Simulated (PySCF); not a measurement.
Core-level calculation of Si$_{4}$H$_{10}$

The run: core-level calculation of Si$_{4}$H$_{10}$. Method and program: delta-SCF UKS SCAN, pcX-2 on the ionised atom, pcseg-1 elsewhere, non-relativistic (PySCF 2.14.0).

It belongs to a series of runs on one base structure; here: no relativity. Figures and captions count atoms from 1; the log counts them from 0 in places.

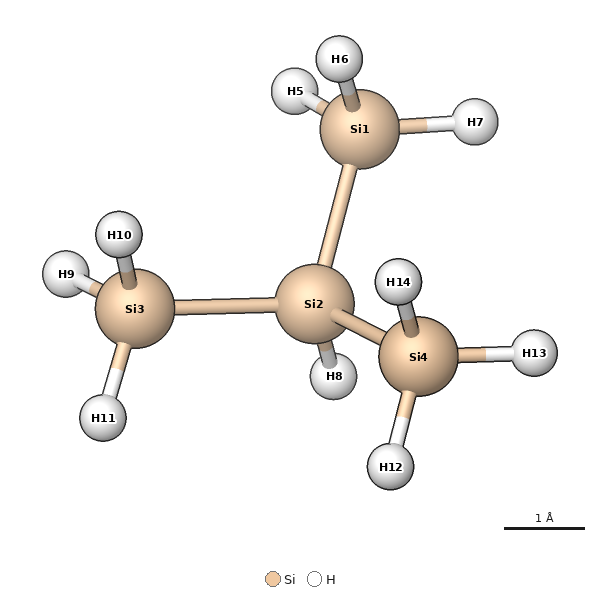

Figure 1. The structure as given in the input (ball-and-stick view, seen at a tilt; atoms are numbered from 1 in the order of the input). Bond lengths as drawn: H–Si 1.50 Å and Si–Si 2.34 Å.

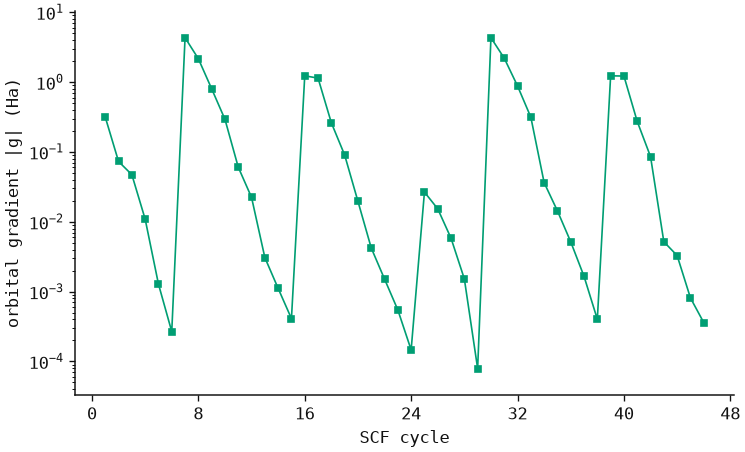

Figure 2. Convergence of the self-consistent field: orbital gradient |g| against the SCF cycle. All cycles printed in the log are drawn one after another.

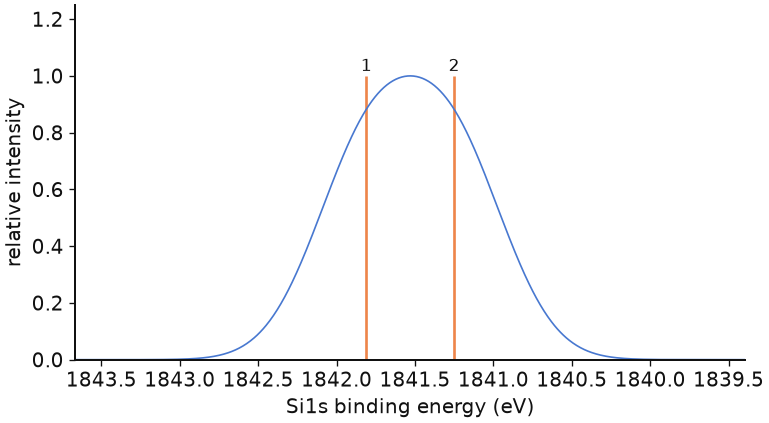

Figure 3. Si1s binding energies by ΔSCF of the atoms computed, labelled by atom number, with a Gaussian envelope of 0.8 eV full width. They run from 1841.25 eV (atom 2) to 1841.81 eV (atom 1).

The input and output of the run follow.

**Input file**
```
{"job": {"kind": "xps", "x2c": false}, "charge": 0, "multiplicity": 1}
Si     0.011643     2.000213    -0.817014
Si     0.075949     0.154813     0.628015
Si     1.881405    -1.215787     0.029479
Si    -1.915547    -1.055934     0.388046
H      1.269777     2.802247    -0.715784
H     -0.130612     1.503687    -2.221038
H     -1.153035     2.882981    -0.499586
H      0.228534     0.620982     2.044643
H      3.173027    -0.471861     0.149802
H      1.702988    -1.644881    -1.392510
H      1.940194    -2.432868     0.896221
H     -1.910556    -2.270258     1.261126
H     -3.101234    -0.214017     0.737329
H     -2.040667    -1.490110    -1.038213
```

The first line tells a small driver script what to run in PySCF; the rest is the geometry in Å.

Launched with:
```bash
OMP_NUM_THREADS=1 python <driver script> task.json out
```

**Log**
```
ground state, core basis on atom 0 (Si), 164 functions
  cycle   1  E = -1163.95759652  |g| = 3.15e-01
  cycle   2  E = -1163.96381127  |g| = 7.29e-02
  cycle   3  E = -1163.96420336  |g| = 4.72e-02
  cycle   4  E = -1163.96484179  |g| = 1.09e-02
  cycle   5  E = -1163.96489353  |g| = 1.28e-03
  cycle   6  E = -1163.96489495  |g| = 2.67e-04
  E(ground) = -1164.05006202 Eh
hole in Si 1s of atom 0
  cycle   1  E = -1095.20527905  |g| = 4.32e+00
  cycle   2  E = -1095.13165330  |g| = 2.16e+00
  cycle   3  E = -1095.75128408  |g| = 8.02e-01
  cycle   4  E = -1096.20281933  |g| = 2.93e-01
  cycle   5  E = -1096.27015918  |g| = 6.05e-02
  cycle   6  E = -1096.27246125  |g| = 2.23e-02
  cycle   7  E = -1096.27286761  |g| = 3.07e-03
  cycle   8  E = -1096.27287200  |g| = 1.11e-03
  cycle   9  E = -1096.27287452  |g| = 4.10e-04
  E(ion) = -1096.36479982 Eh   <S^2> = 0.7525   hole on atom = 1.000   binding energy = 1841.810 eV
hole in Si 2p of atom 0
  cycle   1  E = -1159.69482043  |g| = 1.23e+00
  cycle   2  E = -1159.44844027  |g| = 1.14e+00
  cycle   3  E = -1159.97109684  |g| = 2.61e-01
  cycle   4  E = -1160.02564310  |g| = 9.03e-02
  cycle   5  E = -1160.03207679  |g| = 1.96e-02
  cycle   6  E = -1160.03236990  |g| = 4.21e-03
  cycle   7  E = -1160.03238456  |g| = 1.51e-03
  cycle   8  E = -1160.03238417  |g| = 5.45e-04
  cycle   9  E = -1160.03238603  |g| = 1.46e-04
  E(ion) = -1160.12895649 Eh   <S^2> = 0.7530   hole on atom = 1.002   binding energy = 106.699 eV
  2p3/2 = 106.496 eV   2p1/2 = 107.112 eV
ground state, core basis on atom 1 (Si), 164 functions
  cycle   1  E = -1163.96404317  |g| = 2.66e-02
  cycle   2  E = -1163.96406422  |g| = 1.53e-02
  cycle   3  E = -1163.96413264  |g| = 5.80e-03
  cycle   4  E = -1163.96414600  |g| = 1.52e-03
  cycle   5  E = -1163.96414736  |g| = 7.90e-05
  E(ground) = -1164.04912454 Eh
hole in Si 1s of atom 1
  cycle   1  E = -1095.20906629  |g| = 4.32e+00
  cycle   2  E = -1095.10770418  |g| = 2.20e+00
  cycle   3  E = -1095.67545697  |g| = 8.80e-01
  cycle   4  E = -1096.21747566  |g| = 3.14e-01
  cycle   5  E = -1096.29259652  |g| = 3.63e-02
  cycle   6  E = -1096.29307915  |g| = 1.43e-02
  cycle   7  E = -1096.29322509  |g| = 5.15e-03
  cycle   8  E = -1096.29324379  |g| = 1.65e-03
  cycle   9  E = -1096.29324539  |g| = 4.01e-04
  E(ion) = -1096.38442058 Eh   <S^2> = 0.7528   hole on atom = 1.000   binding energy = 1841.250 eV
hole in Si 2p of atom 1
  cycle   1  E = -1159.69830712  |g| = 1.23e+00
  cycle   2  E = -1159.37521784  |g| = 1.22e+00
  cycle   3  E = -1159.98626864  |g| = 2.73e-01
  cycle   4  E = -1160.04386608  |g| = 8.57e-02
  cycle   5  E = -1160.04958749  |g| = 5.17e-03
  cycle   6  E = -1160.04959674  |g| = 3.28e-03
  cycle   7  E = -1160.04960496  |g| = 8.12e-04
  cycle   8  E = -1160.04960304  |g| = 3.60e-04
  E(ion) = -1160.14594552 Eh   <S^2> = 0.7523   hole on atom = 1.002   binding energy = 106.211 eV
  2p3/2 = 106.003 eV   2p1/2 = 106.618 eV
```

**Key numbers**

| quantity | value |
| --- | --- |
| outcome | converged |
| hardware | 1 CPU thread, shared host |
| wall time | 18 s |
| peak memory | 0.56 GiB |

Hardware used: one thread of Arm Neoverse V2. The machine was shared with other jobs.
